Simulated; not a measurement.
# Redistribution: SiH2(SiH3)Cl + Si(CH3)3F → SiH2(SiH3)F + Si(CH3)3Cl

Gas-phase species: SiH2(SiH3)Cl, singlet; Si(CH3)3F (trimethylsilyl fluoride), singlet; SiH2(SiH3)F, singlet; Si(CH3)3Cl (chlorotrimethylsilane), singlet. The partners trade Cl for F; both sit on Si, so the bond types are kept.

Shapes, held fixed at every level: PBE0-D4/def2-TZVP. Programs: an electronic-structure code. The zero-point and thermal change to 298 K, harmonic and unscaled (PBE0-D4/def2-TZVP), is +0.6 kJ/mol.

| level | kind | ΔH(298 K) (kJ/mol) | less CCSD(T)/CBS estimate |
| --- | --- | --- | --- |
| r2SCAN-D4/def2-TZVPP | meta-GGA | +10.4 | +1.7 |
| B3LYP-D4/def2-TZVPP | global hybrid | +9.0 | +0.3 |
| r2SCAN0-D4/def2-TZVPP | global hybrid | +10.6 | +1.9 |
| wB97X-V/def2-TZVPP | range-separated hybrid | +8.9 | +0.2 |
| B2PLYP/def2-TZVPP | double hybrid | +9.5 | +0.8 |
| CCSD(T)/def2-TZVPP | coupled cluster or CI | +8.9 | +0.2 |
| CCSD/def2-TZVPP | coupled cluster or CI | +9.4 | +0.7 |
| CCSD(T)/CBS estimate | coupled cluster or CI | +8.7 | 0.0 |

The highest level, CCSD(T)/CBS estimate, gives ΔH(298 K) = +8.7 kJ/mol; the levels span +8.7 to +10.6. The column of differences is taken from that level and isn't an error. No measured value is set beside it here. The CBS estimate extrapolates MP2 from def2-TZVPP and def2-QZVPP and adds CCSD(T) − MP2 in the triple-zeta set, cores frozen.

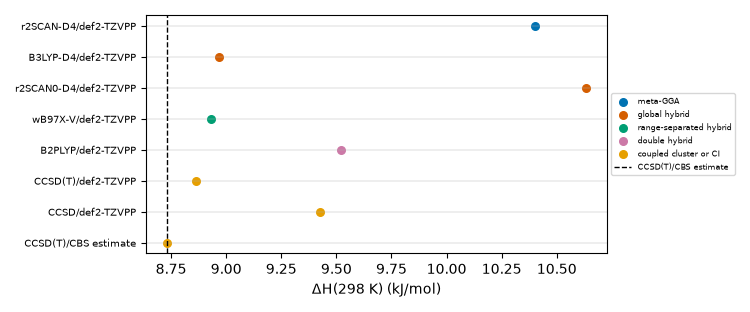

The values of the table, level by level.

Cost: 32 timed runs behind this (inputs of 8 to 14 atoms) needed 2 s to 16 min of wall time each (median 7.8 s), on 2 to 4 threads of AMD EPYC 7B13 or Arm Neoverse V1 (where recorded). For example: r2SCAN-D4/def2-TZVPP single point (4 runs), 2.5 to 7 s each; CCSD(T)/def2-TZVPP single point (4 runs), 13 s to 16 min each. Each time covers all that its run computed. Some hosts were shared, and the program was a development build.
